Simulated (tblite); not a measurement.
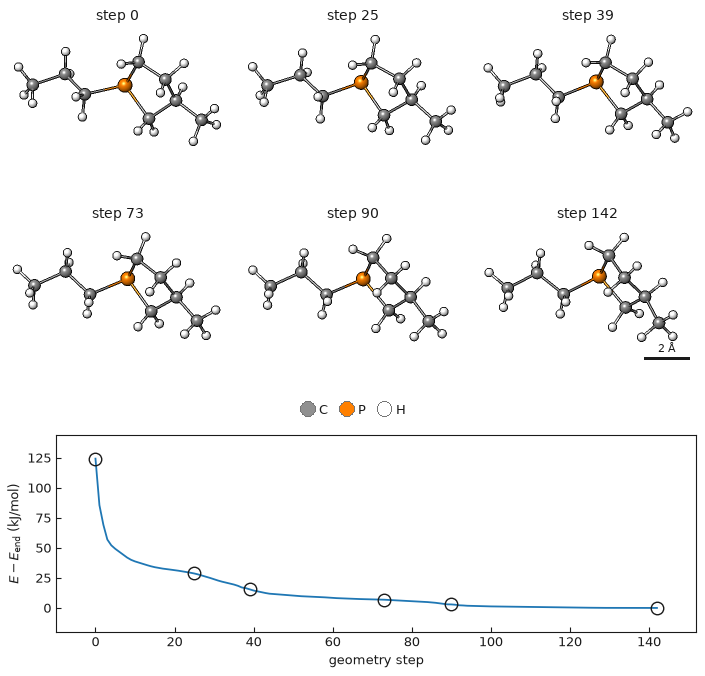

Frames of a relaxation of C$_{8}$H$_{17}$P, marked on the history of the run. Style: ball-and-stick. Shown at a tilt.

Method: tblite, GFN2-xTB geometry optimisation, gas phase. 

What happens along the run?

The largest moves after the best rigid fit, 1.22 Å, are those of H atoms. Largest moves by element: H 1.22 Å, C 0.81 Å, P 0.79 Å. Among the contacts that change: C–C 1.488 → 1.528 Å, C–H 1.127 → 1.092 Å, C–P 1.841 → 1.867 Å, C–P 1.892 → 1.871 Å. Among the angles between lasting bonds that change: C–P–C 113.1° → 99.1°, C–P–C 111.9° → 98.1°, P–C–C 95.7° → 107.9°. Among other motions, torsion angles change about C–C by about 50°, C–C by about 35°, C–P by about 35°. After 142 geometry steps the energy has fallen by 124.3 kJ/mol. Cost: 7.7 s on 1 thread of Intel(R) Xeon(R) Processor @ 2.50GHz, on a shared host. From step 0 to 25: an H atom moves most (0.33 Å), energy −95.6 kJ/mol. From step 25 to 39: an H atom moves most (0.55 Å), energy −13.2 kJ/mol. From step 39 to 73: an H atom moves most (0.38 Å), energy −8.61 kJ/mol. From step 73 to 90: an H atom moves most (0.44 Å), energy −3.93 kJ/mol. From step 90 to 142: H atoms move most (0.33 Å), energy −2.94 kJ/mol.
